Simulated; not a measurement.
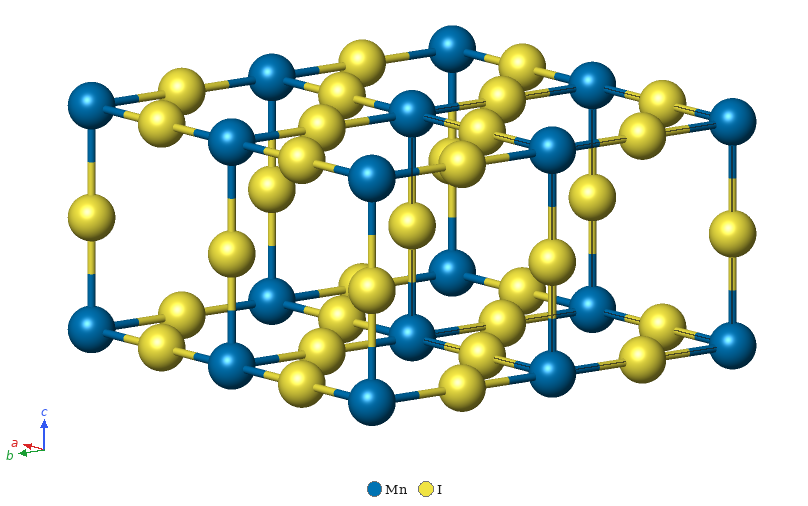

View from a general direction, drawn as a ball-and-stick model. A 2×2×1 array of cells is drawn; the simulation cell has the solid edges.

Here is the input:
```yaml
crystal:
  lattice:
    - [5.5775439773, 0.0, 0.0]
    - [0.0, 5.5775439773, 0.0]
    - [0.0, 0.0, 5.5775439773]
  atoms:
    - { symbol: Mn, position: [0.0, 0.0, 0.0], spin: 0.5 }
    - { symbol: I, position: [0.5, 0.0, 0.0] }
    - { symbol: I, position: [0.0, 0.0, 0.5] }
    - { symbol: I, position: [0.0, 0.5, 0.0] }
basis:
  ecutwfc: 420
  ecutrho_ratio: 4
kpoints:
  mp_grid: { grid: [6, 6, 6] }
hamiltonian:
  xc: pbe
scf:
  occupations: { method: gaussian, width: 0.05 }
output:
  forces: true
  stress: true
  eigenvalues: true
  populations: true
magnetization:
  spin_polarized: true
```
Run as:
```sh
dft run input.yaml --threads 2 --pin off --max-ram 2662MiB --backend cpu --events-out ev --progress --plain --runs-dir out
```

Run with DFT PBE, scalar-relativistic, plane waves, PAW and these settings: a basis cut at 420 eV, k-mesh 6×6×6, Gaussian smearing of 0.05 eV, collinear spins.

What does the calculation say: metal or gapped?

A metal: bands cross the Fermi level.

What pressure does the calculation give for this cell?

The computed pressure is 0.0 GPa, close to zero.

Does magnetism appear?

Yes: the net moment is 4.6 μB and the absolute magnetisation 4.7 μB for the cell drawn.

The structure comes from a structure type filled with these elements by a generator (whether the compound takes this form wasn't checked). Earlier steps of the study, as a rule a relaxation of our own, may have changed the cell and positions, so they can lie some per cent off the listed ones. It was run through an electronic-structure code as a DFT input.

The PBE single point behind this (4 atoms in its input) took 15 s on 2 threads of Arm Neoverse V2, with a peak memory of 0.56 GiB. The host was shared, so the time is rough. The program was a development build.
